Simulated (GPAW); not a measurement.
# Polarising 1T-SrCl2 monolayer with a field along the normal

The dipole of the cell at several fields, atoms fixed. What does the strongest field give, and what length does the slope stand for?

**Method.** GPAW 26.7.0, plane waves (400 eV), PAW setups, PBE, 9×9 mesh, a dipole layer in the vacuum; geometry relaxed without an applied field with GPAW. The cell's area is 17.18 Å², and e/ε0 = 180.95 V Å.

What came out, but for one run:

| field (V/Å) | dipole (e Å) |
| --- | --- |
| −0.2 | −0.0650 |
| −0.1 | −0.0325 |
| −0.05 | −0.0162 |
| 0.05 | 0.0162 |
| 0.1 | 0.0325 |
| 0.2 | 0.0650 |
| 0.3 | ? |

**Question.** What is the dipole at 0.3 V/Å?

**Working.** A line through the 6 points has the slope α = 0.325 e Å per V/Å and the intercept p₀ = 0.0000 e Å (r.m.s. residual 2.8e−05). At 0.3 V/Å it gives p = 0.0000 + 0.325 × 0.3 = 0.0975 e Å; the run gives 0.0975 e Å, so the response stays linear to 0.0 % of the induced part. Dividing by ε0 and the area: α/(ε0 A) = 0.325 × 180.95 / 17.18 = 3.42 Å, against 2.80 Å between the outer nuclei. For a gapped layer this length is t(1 − 1/ε), so it fixes ε only once a thickness t is chosen.

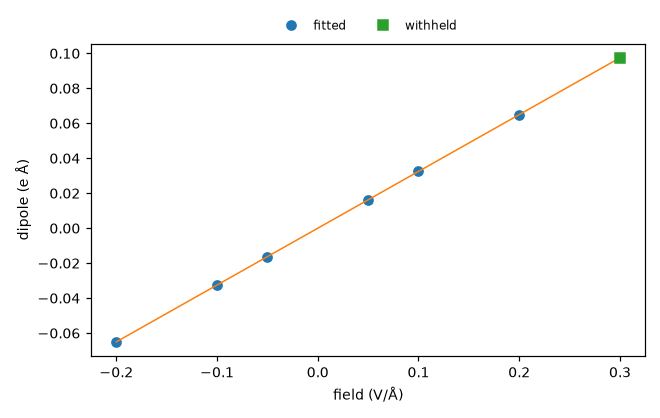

The line and the withheld run.

Caveats: This is the electronic response alone; ions that move would add to it in polar layers. No run was spin-polarised, so magnetic states weren't tested.

Measured cost of this study's runs, whether or not they are used above (GPAW, PBE, SrCl2, 3 atoms, k-mesh 9×9), all on 1 thread of Arm Neoverse V1, shared host:

| run | cutoff | runs | wall time |
| --- | --- | --- | --- |
| relaxation | 600 eV | 1 | 6 min |
| whole script | 400 eV | 8 | 23 to 70 s each |
